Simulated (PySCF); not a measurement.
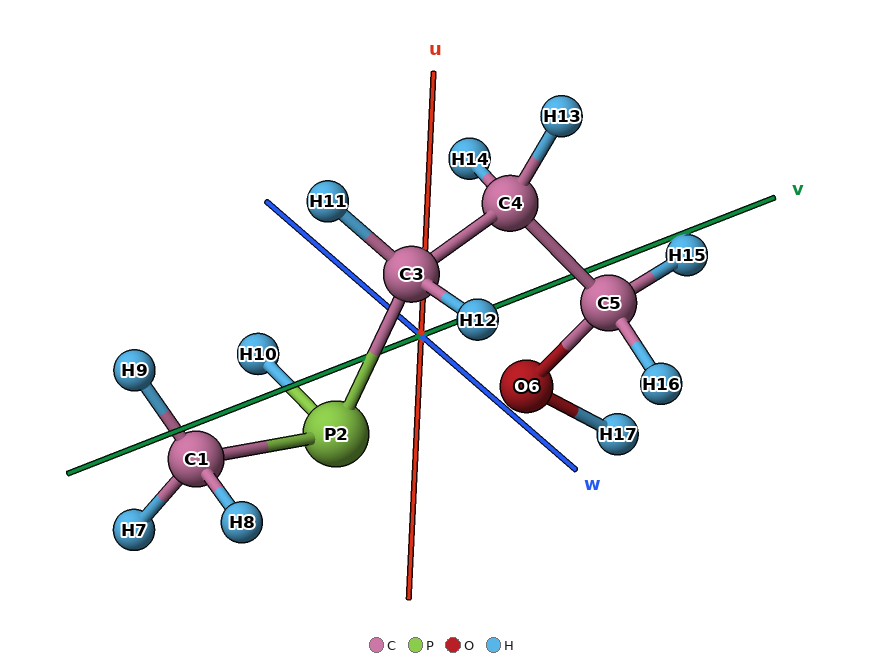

The lines u, v and w are the principal axes of the static dipole polarisability. Geometry: a distorted geometry made from a computed GFN2-xTB structure, not a minimum. Computed with CAM-B3LYP/def2-SVPD (PySCF 2.14.0).

Along which axis is the molecule most polarisable, and along which least?

Answer. Most along v (close to the long direction C1···C5), least along w.

Give the three principal values.

Answer. u 84.9, v 104.0, w 73.9 bohr³; mean 87.6, anisotropy 26.4 bohr³.

The TDDFT CAM-B3LYP/def2-SVPD run behind this (17 atoms in its input) took 89 s of wall time on one thread (processor not recorded).
